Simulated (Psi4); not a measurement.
**C3H5 (SMILES C=[C]C) at U-wB97X-D/6-31G(d) (spherical functions, sweep point 4)**

Aim: the vertical ionisation energy of C3H5 at U-wB97X-D/6-31G* (spherical functions, sweep point 4), from 2 runs. Input form: a Python script.

The results are computed with Psi4 1.11.

4 further runs of the same task are left out: 4 set aside as unsound or not needed.

## 1. Starting point

C3H5: 8 atoms, total charge 0, spin state doublet. SMILES: `C=[C]C`. The coordinates come from a PBE0-D4/def2-TZVP relaxation.

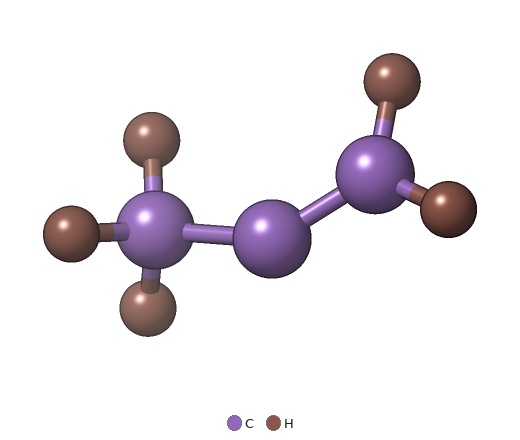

Viewed from a chosen angle; carbon purple, hydrogen brown.

## 2. A single-point energy at U-wB97X-D/6-31G(d) (spherical functions, sweep point 4)

job.py

```python
import psi4

psi4.set_memory(1600000000)
psi4.set_num_threads(1)
psi4.core.set_output_file('run.log', False)

mol = psi4.geometry("""
0 2
C     -0.944900     0.679700    -0.871400
C     -0.231700    -0.311600    -0.412400
C      0.746600    -0.607400     0.629200
H     -1.620800     0.568300    -1.714200
H     -0.890800     1.674900    -0.420600
H      0.963600     0.287000     1.231000
H      1.687700    -0.960800     0.199000
H      0.382300    -1.387300     1.303800
symmetry c1
""")

psi4.set_options({
    'reference': 'uks',
    'puream': True,
    'scf_type': 'pk',
    'dft_radial_points': 50,
    'dft_spherical_points': 194,
    'maxiter': 150,
})

E = psi4.energy("wb97x-d/6-31G*")
print(f'total energy {E:.8f} hartree = {E * 27.211386:.5f} eV')
```

The run is started by

```console
$ python job.py
```

run.log:

```text
[...]
  Running in c1 symmetry.
[...]
  Nuclear repulsion =   64.073257866868332
[...]
  Multiplicity = 2
[...]
  Nalpha       = 12
  Nbeta        = 11
[...]
    Number of basis functions: 52
[...]
   @UKS iter   1:  -117.05285551725430   -6.11702e-01   8.89152e-03 ADIIS/DIIS
[...]
   @UKS iter  10:  -117.18019691305516   -1.60639e-07   8.15875e-07 DIIS
[...]
   @S^2 Observed:                7.630570598E-01
[...]
    Orbital Energies [Eh]
    ---------------------
    Alpha Occupied:
       1A    -10.309170     2A    -10.297330     3A    -10.278818
       4A     -0.889076     5A     -0.795913     6A     -0.617495
       7A     -0.538828     8A     -0.516205     9A     -0.510703
      10A     -0.474642    11A     -0.337715    12A     -0.286483
    Alpha Virtual:
      13A      0.107688    14A      0.198179    15A      0.235765
      16A      0.246674    17A      0.260025    18A      0.266865
      19A      0.345139    20A      0.458636    21A      0.564468
      22A      0.619532    23A      0.635218    24A      0.675741
      25A      0.720444    26A      0.767601    27A      0.776898
[...]
  @UKS Final Energy:  -117.18019691305516
   => Energetics <=
    Nuclear Repulsion Energy =             64.0732578668683317
    One-Electron Energy =                -282.8934212604507934
    Two-Electron Energy =                 113.9270771697476903
    DFT Exchange-Correlation Energy =     -12.2855954669330458
    Empirical Dispersion Energy =          -0.0015152222873486
    VV10 Nonlocal Energy =                  0.0000000000000000
    Total Energy =                       -117.1801969130551555
[...]
 Multipole Moments:
 ------------------------------------------------------------------------------------
     Multipole            Electronic (a.u.)      Nuclear  (a.u.)        Total (a.u.)
 ------------------------------------------------------------------------------------
 L = 1.  Multiply by 2.5417464519 to convert [e a0] to [Debye]
 Dipole X            :         -0.8128784            1.0186289            0.2057505
 Dipole Y            :         -0.4181140            0.4777359            0.0596219
 Dipole Z            :         -1.1233883            1.3897870            0.2663987
 Magnitude           :                                                    0.3418425
[...]
```

On the terminal:

```text
total energy -117.18019691 hartree = -3188.63557 eV
```

It took 3.3 s on 1 thread of Intel Xeon 6975P-C (Granite Rapids), shared host; peak memory 0.33 GiB.

## 3. The singlet cation at the same level

calc.py

```python
import psi4

psi4.set_memory('1600 MB')
psi4.set_num_threads(1)
psi4.set_output_file('output.dat', False)

mol = psi4.geometry("""
1 1
C     -0.944900     0.679700    -0.871400
C     -0.231700    -0.311600    -0.412400
C      0.746600    -0.607400     0.629200
H     -1.620800     0.568300    -1.714200
H     -0.890800     1.674900    -0.420600
H      0.963600     0.287000     1.231000
H      1.687700    -0.960800     0.199000
H      0.382300    -1.387300     1.303800
units angstrom
symmetry c1
""")

psi4.set_options({
    'puream': True,
    'scf_type': 'pk',
    'dft_radial_points': 50,
    'dft_spherical_points': 194,
})

result = psi4.energy('wb97x-d/6-31G*')
print('E =', round(result, 9))
for k, v in sorted(psi4.core.scalar_variables().items()):
    print(f'{k:45s} {v:18.10f}')
```

The run is started by

```console
$ python calc.py
```

output.dat:

```text
[...]
  Running in c1 symmetry.
[...]
  Nuclear repulsion =   64.073257866868332
[...]
  Multiplicity = 1
[...]
  Nalpha       = 11
  Nbeta        = 11
[...]
    Number of basis functions: 52
[...]
   @RKS iter   1:  -116.78155404103464   -3.40400e-01   7.80034e-03 DIIS/ADIIS
[...]
   @RKS iter   9:  -116.86968758441414   -1.68520e-08   3.59714e-07 DIIS
[...]
    Orbital Energies [Eh]
    ---------------------
    Doubly Occupied:
       1A    -10.676572     2A    -10.572820     3A    -10.550760
       4A     -1.174344     5A     -1.068933     6A     -0.880887
       7A     -0.801909     8A     -0.789574     9A     -0.756041
      10A     -0.728383    11A     -0.618725
[...]
  @RKS Final Energy:  -116.86968758441414
   => Energetics <=
    Nuclear Repulsion Energy =             64.0732578668683317
    One-Electron Energy =                -276.4630068322749707
    Two-Electron Energy =                 107.5990853568747667
    DFT Exchange-Correlation Energy =     -12.0775087535949250
    Empirical Dispersion Energy =          -0.0015152222873486
    VV10 Nonlocal Energy =                  0.0000000000000000
    Total Energy =                       -116.8696875844141374
[...]
 Multipole Moments:
 ------------------------------------------------------------------------------------
     Multipole            Electronic (a.u.)      Nuclear  (a.u.)        Total (a.u.)
 ------------------------------------------------------------------------------------
 L = 1.  Multiply by 2.5417464519 to convert [e a0] to [Debye]
 Dipole X            :         -1.0861049            1.0186289           -0.0674760
 Dipole Y            :         -0.2717028            0.4777359            0.2060330
 Dipole Z            :         -1.3900539            1.3897870           -0.0002669
 Magnitude           :                                                    0.2168010
[...]
```

The script printed:

```text
E = -116.869687584
CURRENT ENERGY                                   -116.8696875844
CURRENT REFERENCE ENERGY                         -116.8696875844
DD SOLVATION ENERGY                                 0.0000000000
DFT FUNCTIONAL TOTAL ENERGY                      -116.8681723621
DFT TOTAL ENERGY                                 -116.8696875844
DFT VV10 ENERGY                                     0.0000000000
DFT XC ENERGY                                     -12.0775087536
DISPERSION CORRECTION ENERGY                       -0.0015152223
GRID ELECTRONS ALPHA                               11.0000517375
GRID ELECTRONS BETA                                11.0000517375
GRID ELECTRONS TOTAL                               22.0001034750
NUCLEAR REPULSION ENERGY                           64.0732578669
ONE-ELECTRON ENERGY                              -276.4630068323
PCM POLARIZATION ENERGY                             0.0000000000
PE ENERGY                                           0.0000000000
SCF ITERATION ENERGY                             -116.8696875844
SCF ITERATIONS                                      9.0000000000
SCF TOTAL ENERGY                                 -116.8696875844
TWO-ELECTRON ENERGY                               107.5990853569
WB97X-D DISPERSION CORRECTION ENERGY               -0.0015152223
XC GRID RADIAL POINTS                              50.0000000000
XC GRID SPHERICAL POINTS                          194.0000000000
XC GRID TOTAL POINTS                            74911.0000000000
```

Run time: 2.5 s. Hardware: 1 thread of Intel Xeon 6975P-C (Granite Rapids), shared host; peak memory 0.33 GiB.

## 4. What came out

Level: U-wB97X-D/6-31G* (spherical functions, sweep point 4).

```
                                          quantity          value
                        doublet C3H5: total energy  -117.18020 Eh
                       doublet C3H5: dipole moment         0.87 D
  doublet C3H5: HOMO energy (highest over α and β)       -7.80 eV
   doublet C3H5: LUMO energy (lowest over α and β)        0.69 eV
                   doublet C3H5: dispersion energy   -3.98 kJ/mol
                                doublet C3H5: ⟨S²⟩          0.763
                      singlet cation: total energy  -116.86969 Eh
                       singlet cation: HOMO energy      -16.84 eV
                       singlet cation: LUMO energy       -8.88 eV
                     singlet cation: HOMO–LUMO gap        7.96 eV
                 singlet cation: dispersion energy   -3.98 kJ/mol
vertical ionisation energy (to the singlet cation)       8.449 eV
```

In words: Removing an electron at fixed nuclei costs 8.45 eV (195 kcal/mol). Only the singlet of the ionised species was computed; a triplet could lie lower.
